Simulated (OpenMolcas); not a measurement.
**S2O (Disulfur monoxide), step by step**

We compute the energy (UHF/STO-3G), then a single-point energy (CASSCF(4,4)/STO-3G), then a single-point energy (CASPT2(4,4)/STO-3G), then a single-point energy (SC-NEVPT2(4,4)/STO-3G), then the energy (MRCI(4,4)/STO-3G) of S2O (Disulfur monoxide). 

The calculation is run with OpenMolcas 26.06.

6 further runs of the same task are left out: 1 for a known fault of the program, 5 that didn't finish.

### Step 1. The system as given

The species is S2O (3 atoms), meant as a singlet with charge 0. SMILES: `O=S=S`. The S2–S3 distance was set to 3.290 Å, away from the relaxed value. At this shape a bond of the SMILES string is far longer than usual.

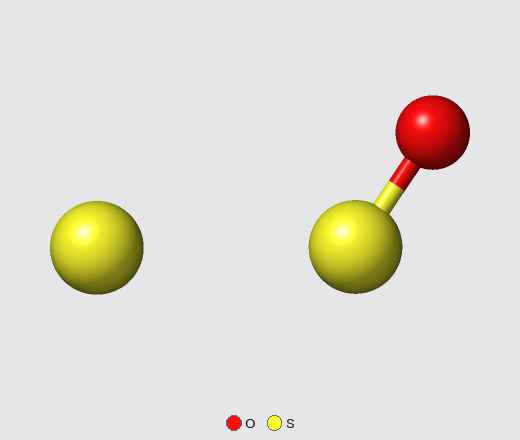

Viewed from a chosen angle; oxygen red, sulfur yellow.

### Step 2. A single-point energy at UHF/STO-3G (run 1)

geom.xyz reads:

```xyz
3

O      1.583987     1.798750     1.086438
S      1.661477     0.389220     0.742208
S     -0.980740    -0.998510    -0.642110
```

step1.inp reads:

```
>>> EXPORT MOLCAS_PRINT=2

&GATEWAY
  BasLib=$CurrDir
  Coord=geom.xyz
  Basis=STO-3G
  Group=NoSym

&SEWARD

&SCF
  UHF
  Scramble=0.25
  PrOrbitals=1 1
```

The basis set STO-3G is read from a file made from the Basis Set Exchange's data (not shown).

Started as:

```sh
$ export MOLCAS_MEM=1860
$ pymolcas step1.inp > step1.log
```

The program printed:

```text
--- Start Module: gateway ---
[...]
--- Stop Module: gateway /rc=_RC_ALL_IS_WELL_ ---
--- Start Module: seward ---
[...]
      Basis functions           23
--- Stop Module: seward /rc=_RC_ALL_IS_WELL_ ---
--- Start Module: scf ---
[...]
       Convergence after  71 Iterations
[...]
::    Total SCF energy                               -860.0806908077
[...]
      Total spin, S                                     0.9967552161
[...]
      Total electronic charge=   40.000000
      Total            charge=   -0.000000
[...]
      Dipole Moment (debye):
      Origin of the operator (angstrom)=    0.5892    0.1162    0.2574
                   X=  5.8582E-02               Y= -6.3489E-01               Z= -1.4593E-01           Total=  6.5408E-01
      Quadrupole Moment (debye*angstrom):
[...]
--- Stop Module: scf /rc=_RC_ALL_IS_WELL_ ---
[...]
```

Wall time 2.6 s (1 thread of Arm Neoverse V2, shared host); peak memory 0.37 GiB.

### Step 3. A single-point energy at CASSCF(4,4)/STO-3G (run 2)

geom.xyz is that of step 2.

step2.input reads:

```
>>> EXPORT MOLCAS_PRINT=2

&GATEWAY
 BasLib
 $CurrDir
 Coord
 geom.xyz
 Basis
 STO-3G
 Group
 NoSym

&SEWARD

&RASSCF
 FileOrb
 $CurrDir/step1.UnaOrb
 Spin
 1
 Nactel
 4 0 0
 Inactive
 18
 Ras2
 4
 OrbListing
 Nothing
```

The basis set STO-3G is read from a file made from the Basis Set Exchange's data (not shown).

Started as:

```sh
$ export MOLCAS_MEM=1860
$ pymolcas step2.input > step2.log
```

The program printed:

```text
--- Start Module: gateway ---
[...]
--- Stop Module: gateway /rc=_RC_ALL_IS_WELL_ ---
--- Start Module: seward ---
[...]
      Basis functions           23
--- Stop Module: seward /rc=_RC_ALL_IS_WELL_ ---
--- Start Module: rasscf ---
[...]
      Number of active orbitals                  4
[...]
      Spin quantum number                      0.0
[...]
      Active orbitals                            4
[...]
      Number of CSFs                            20
[...]
      Number of root(s) required                 1
[...]
      Convergence after 20 iterations
[...]
      printout of CI-coefficients larger than  0.05 for root  1
      energy=    -860.080272
      conf/sym  1111     Coeff  Weight
             1  2200  -0.49428 0.24431
             6  2020   0.47983 0.23023
            10  udud   0.41578 0.17287
            14  0202   0.38901 0.15132
            15  uudd  -0.23734 0.05633
            20  0022  -0.38070 0.14493
      Natural orbitals and occupation numbers for root  1
      sym 1:   1.178286   1.020468   0.979532   0.821714
      ************************************************************************************************************************
      *                                                    Final results                                                     *
[...]
::    RASSCF root number  1 Total energy:   -860.08027165
[...]
      Total electronic charge=   40.000000
      Total            charge=   -0.000000
[...]
      Dipole Moment (debye):
      Origin of the operator (angstrom)=    0.5892    0.1162    0.2574
                   X=  6.0305E-02               Y= -6.5017E-01               Z= -1.4934E-01           Total=  6.6982E-01
      Quadrupole Moment (debye*angstrom):
[...]
--- Stop Module: rasscf /rc=_RC_ALL_IS_WELL_ ---
[...]
```

It took 1.6 s on 1 thread of Arm Neoverse V2, shared host; peak memory 0.37 GiB.

### Step 4. A single-point energy at CASPT2(4,4)/STO-3G (run 3)

geom.xyz is that of step 3.

step3.inp reads:

```
* OS2 CASPT2
>>> EXPORT MOLCAS_PRINT=2
&GATEWAY
BasLib=$CurrDir
Coord=geom.xyz
Basis=STO-3G
Group=NoSym
&SEWARD
&RASSCF
FileOrb=$CurrDir/step2.RasOrb
Spin=1
Nactel=4 0 0
Inactive=18
Ras2=4
OrbListing=Nothing
&CASPT2
Imaginary=0.1
Frozen=11
```

The basis set STO-3G is read from a file made from the Basis Set Exchange's data (not shown).

Started as:

```sh
$ export MOLCAS_MEM=1860
$ pymolcas step3.inp > step3.log
```

The program printed:

```text
--- Start Module: gateway ---

                                              &GATEWAY

                       available to each process: 1.9 GB of memory, 1 thread

 Basis Set     1 Label: O.STO-3G
 Basis set is read from library:.
 basistype.tbl is not found

 Basis Set     2 Label: S.STO-3G
 Basis set is read from library:.
 basistype.tbl is not found

++    Symmetry information:
      ---------------------

                    Character Table for C1

                             E
                    a        1  x, y, xy, Rz, z, xz, Ry, yz, Rx, I
--

++    Basis set information:
      ----------------------

      Basis set label: O.STO-3G.........

      Electronic valence basis set:
      ------------------
      Associated Effective Charge   8.000000 au
      Associated Actual Charge      8.000000 au
      Nuclear Model: Point charge

      Shell  nPrim  nBasis  Cartesian Spherical Contaminant
         s       6       2        X
         p       3       1        X

      Basis set label: S.STO-3G.........

[... 92 lines left out ...]
      Nuclear repulsion energy =  104.03640563
[... 77 lines left out ...]
      Convergence after  4 iterations
[... 10 lines left out ...]
      printout of CI-coefficients larger than  0.05 for root  1
[... 1 line left out ...]
      conf/sym  1111     Coeff  Weight
[... 11 lines left out ...]
      *                                                    Final results                                                     *
[... 6 lines left out ...]
      RASSCF energy for state  1                   -860.08027165
[... 12 lines left out ...]
::    RASSCF root number  1 Total energy:   -860.08027165
[... 29 lines left out ...]
      Dipole Moment (debye):
[... 13 lines left out ...]
      Spin density orbitals for root   1 are written to the SPDORB.1 file
[... 52 lines left out ...]
      Imaginary shift                            0.10
[... 3 lines left out ...]
--------------------------------------------------------------------------------
 Estimated memory requirements:
  POLY3 :                   250840
  RHS:                      253264
  SIGMA :                   251792
  PRPCTL:                        0
 Available workspace:    232490254

++ CASPT2 computation for group   1

********************************************************************************
 Multi-State initialization phase begins for group   1
--------------------------------------------------------------------------------
********************************************************************************
 Compute H0 matrices for state    1
--------------------------------------------------------------------------------
--------------------------------------------------------------------------------
 H0 matrices have been computed.

********************************************************************************
  CASPT2 EQUATION SOLUTION
--------------------------------------------------------------------------------
 Invalid disk address                    -8
 I/O error in DaFile_checkarg
 Unit =                    45

--- Stop Module: caspt2 /rc=-6 ---

.########################.
.# Non-zero return code #.
.########################.

    Timing: Wall=1.19 User=0.94 System=0.25
```

Run time: 1.4 s. Hardware: 1 thread of Arm Neoverse V2, shared host; peak memory 0.37 GiB.

The job broke off with an error.

### Step 5. The energy at SC-NEVPT2(4,4)/STO-3G (run 4)

geom.xyz is that of step 4.

step4.inp reads:

```
* OS2 NEVPT2

&GATEWAY
 BasLib=$CurrDir
 Coord=geom.xyz
 Basis=STO-3G
 Group=NoSym

&SEWARD

&RASSCF
 FileOrb=$CurrDir/step2.RasOrb
 Spin=1
 Nactel=4 0 0
 Inactive=18
 Ras2=4
 OrbListing=Nothing

&CASPT2
 SC-NEVPT2
 Frozen=11
```

The basis set STO-3G is read from a file made from the Basis Set Exchange's data (not shown).

Started as:

```sh
$ export MOLCAS_MEM=1860
$ pymolcas step4.inp > step4.log
```

The program printed:

```text
--- Start Module: gateway ---
[...]
--- Stop Module: gateway /rc=_RC_ALL_IS_WELL_ ---
[...]
      Basis functions           23
[...]
--- Start Module: rasscf ---
[...]
      Number of active orbitals                  4
[...]
      Spin quantum number                      0.0
[...]
      Active orbitals                            4
[...]
      Number of CSFs                            20
[...]
      Number of root(s) required                 1
[...]
      Convergence after  4 iterations
[...]
      printout of CI-coefficients larger than  0.05 for root  1
      energy=    -860.080272
      conf/sym  1111     Coeff  Weight
             1  2200  -0.49428 0.24431
             6  2020   0.47983 0.23023
            10  udud   0.41578 0.17287
            14  0202   0.38900 0.15132
            15  uudd  -0.23734 0.05633
            20  0022  -0.38070 0.14493
      Natural orbitals and occupation numbers for root  1
      sym 1:   1.178287   1.020468   0.979532   0.821713
      ************************************************************************************************************************
      *                                                    Final results                                                     *
[...]
::    RASSCF root number  1 Total energy:   -860.08027165
[...]
      Total electronic charge=   40.000000
      Total            charge=   -0.000000
[...]
      Dipole Moment (debye):
      Origin of the operator (angstrom)=    0.5892    0.1162    0.2574
                   X=  6.0355E-02               Y= -6.5015E-01               Z= -1.4931E-01           Total=  6.6980E-01
      Quadrupole Moment (debye*angstrom):
[...]
--- Stop Module: rasscf /rc=_RC_ALL_IS_WELL_ ---
--- Start Module: caspt2 ---
[...]
 ###    WARNING: User changed nr of frozen orbitals.                         ###
 ###############################################################################
[...]
      E2 (Variational):          -0.0575833160
[...]
      E2 (Variational):          -0.0575696195
      Total energy:            -860.1378412691
[...]
      Reference weight:           0.97135
[...]
::    SC-NEVPT2 Root  1     Total energy:   -860.13784127
[...]
--- Stop Module: caspt2 /rc=_RC_ALL_IS_WELL_ ---
[...]
```

Run time: 1.4 s. Hardware: 1 thread of Arm Neoverse V2, shared host; peak memory 0.37 GiB.

### Step 6. A single-point energy at MRCI(4,4)/STO-3G (run 5)

geom.xyz is that of step 5.

step5.inp reads:

```
* OS2 MRCI

&gateway
  baslib=$CurrDir
  coord=geom.xyz
  basis=STO-3G
  group=NoSym

&seward

&rasscf
  fileorb=$CurrDir/step2.RasOrb
  spin=1
  nactel=4 0 0
  inactive=18
  ras2=4
  orblisting=Nothing

&motra
  lumorb
  frozen=11

&guga
  electrons=18
  spin=1
  inactive=7
  active=4
  ciall=1

&mrci
  sdci
```

The basis set STO-3G is read from a file made from the Basis Set Exchange's data (not shown).

Started as:

```sh
$ export MOLCAS_MEM=1860
$ pymolcas step5.inp > step5.log
```

The program printed:

```text
--- Start Module: gateway ---
[...]
--- Stop Module: gateway /rc=_RC_ALL_IS_WELL_ ---
[...]
      Basis functions           23
[...]
      Number of active orbitals                  4
[...]
      Spin quantum number                      0.0
[...]
      Active orbitals                            4
[...]
      Number of CSFs                            20
[...]
      Number of root(s) required                 1
[...]
      Convergence after  4 iterations
[...]
      printout of CI-coefficients larger than  0.05 for root  1
      energy=    -860.080272
      conf/sym  1111     Coeff  Weight
             1  2200  -0.49428 0.24431
             6  2020   0.47983 0.23023
            10  udud   0.41578 0.17287
            14  0202   0.38900 0.15132
            15  uudd  -0.23734 0.05633
            20  0022  -0.38070 0.14493
      Natural orbitals and occupation numbers for root  1
      sym 1:   1.178287   1.020468   0.979532   0.821713
      ************************************************************************************************************************
      *                                                    Final results                                                     *
[...]
::    RASSCF root number  1 Total energy:   -860.08027165
[...]
      Dipole Moment (debye):
      Origin of the operator (angstrom)=    0.5892    0.1162    0.2574
                   X=  6.0355E-02               Y= -6.5015E-01               Z= -1.4931E-01           Total=  6.6980E-01
      Quadrupole Moment (debye*angstrom):
[...]
      *** WARNING: Default frozen orbitals is overwritten by user input.
      *** Default values:  11
[...]
--- Start Module: guga ---
[...]
--- Stop Module: guga /rc=_RC_ALL_IS_WELL_ ---
--- Start Module: mrci ---
[...]
       (But an ACPF correction will be computed)
       USE THE DEFAULT ACPF G-VALUE GFAC=  0.11111111111111110
[...]
                      CI ENERGY:  -860.16255578
[...]
                ACPF CORRECTION:    -0.00847002
[...]
      Total electronic charge=   40.000000
      Total            charge=   -0.000000
[...]
     ACPF CORRECTION:     -0.00847002
[...]
  CI State   1     Total energy:   -860.16255578     QDav:     -0.00965298     QACPF:     -0.00847002
[...]
--- Stop Module: mrci /rc=_RC_ALL_IS_WELL_ ---
[...]
```

It took 2.5 s on 1 thread of Arm Neoverse V2, shared host; peak memory 0.37 GiB.

### Step 7. Results

```
                                                    quantity                value
                             run 1, UHF/STO-3G: total energy        -860.08069 Eh
                            run 1, UHF/STO-3G: dipole moment               0.65 D
                              run 1, UHF/STO-3G: HOMO energy             -5.70 eV
                              run 1, UHF/STO-3G: LUMO energy              6.40 eV
                            run 1, UHF/STO-3G: HOMO–LUMO gap             12.10 eV
                                     run 1, UHF/STO-3G: ⟨S²⟩                1.990
                     run 2, CASSCF(4,4)/STO-3G: total energy        -860.08027 Eh
   run 2, CASSCF(4,4)/STO-3G: dipole moment (CASSCF density)               0.67 D
                  run 4, SC-NEVPT2(4,4)/STO-3G: total energy        -860.13784 Eh
run 4, SC-NEVPT2(4,4)/STO-3G: dipole moment (CASSCF density)               0.67 D
                       run 5, MRCI(4,4)/STO-3G: total energy        -860.16256 Eh
     run 5, MRCI(4,4)/STO-3G: dipole moment (CASSCF density)               0.67 D
                                   run 3, CASPT2(4,4)/STO-3G  no result (crashed)
```

**Reading.** ⟨S²⟩ (run 1, UHF/STO-3G) is 1.99 where a pure singlet has 0.00: the reference is spin-contaminated. Mulliken charges (run 1, UHF/STO-3G) run from -0.25 on O1 to +0.26 on S2; they depend strongly on the basis. Mulliken charges (run 5, MRCI(4,4)/STO-3G) of the CASSCF density run from -0.26 on O1 to +0.26 on S2. 1 of the 5 runs did not end normally.
